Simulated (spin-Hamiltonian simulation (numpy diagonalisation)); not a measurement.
# Two EPR spectra of Pb³⁺

Both are simulated powder spectra of Pb³⁺ (an ion with a single 6s electron) at 9.6 GHz, from spin Hamiltonians that differ in one respect. One sample has natural isotopes, the other (second curve) is enriched in ²⁰⁷Pb, whose nuclear spin is 1/2.

For spectrum 1: spin S = 1/2; g = 2.0093, 2.0108 and 2.0111 along x, y and z; A(²⁰⁷Pb) = 45340, 45410 and 45260 MHz along x, y and z for the 22.1 % of Pb atoms that are ²⁰⁷Pb.

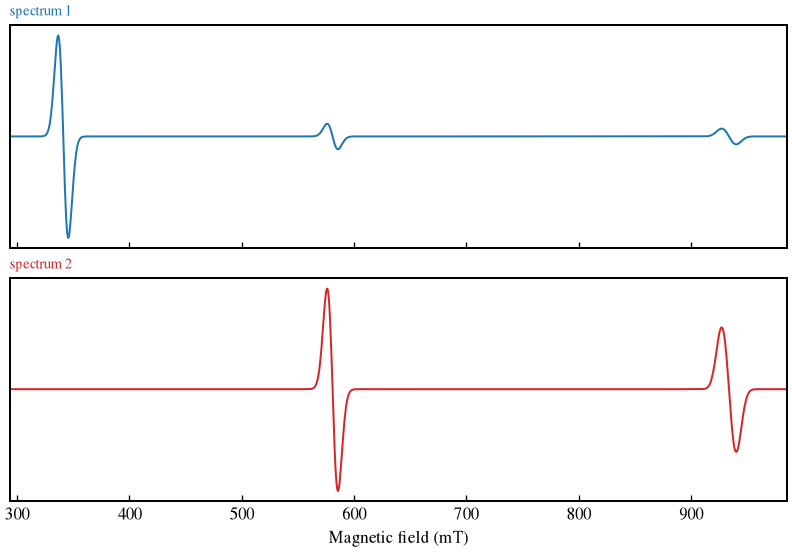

In the enriched sample the intensity moves into the two hyperfine components. Neighbouring atoms are taken to have no nuclear spin in either spectrum.
